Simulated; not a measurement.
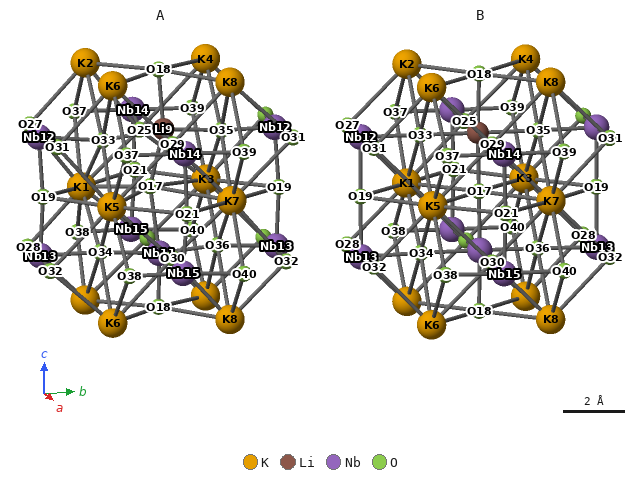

Two geometries of a defect cell of composition K8Li2Nb6O24, drawn at one scale. One is the start of a relaxation, the other its converged end. Style: ball-and-stick. Shown: the atoms within 5.0 Å of the atom that moves most (axes of the cell of the calculation (origin shifted)), slightly off an axis.

All numbers below come from DFT, PBEsol, PAW, plane waves. Settings: plane-wave cutoff 420 eV; k-point mesh 1 × 1 × 1; mesh shifted by (0.25, 0.25, 0.25); collinear spin; atoms relaxed in a fixed cell; force threshold 0.03 eV/Å; at most 80 steps.

Which one is relaxed?

Structure A is the relaxed one. After 26 geometry steps the energy has fallen by 1.352 eV per cell of the calculation. Largest force component: 1.9 eV/Å at the start, 0.027 eV/Å at the end. The largest moves, 0.37 Å, are those of O atoms. Largest moves by element: O 0.37 Å, K 0.26 Å, Li 0.25 Å, Nb 0.10 Å. The cell doesn't change. Among the contacts that change: K–O 2.825 → 3.203 Å, K–O 2.887 → 3.209 Å, K–Li 3.470 → 3.189 Å, Nb–O 1.989 → 2.243 Å. Bond angles that change, for instance: O–Li–O 91.4° → 67.5°, Li–O–Nb 179.6° → 155.8°, O–Li–O 90.4° → 67.2°. The program noted that the starting moments weren't kept. The run took 23 s on 1 × NVIDIA GB200 with 8 threads of Arm Neoverse-V2, peak memory 1.7 GiB.

Limits of the set-up: the periodic images lie only 8.0 Å apart, so the values are limited by the cell's size.
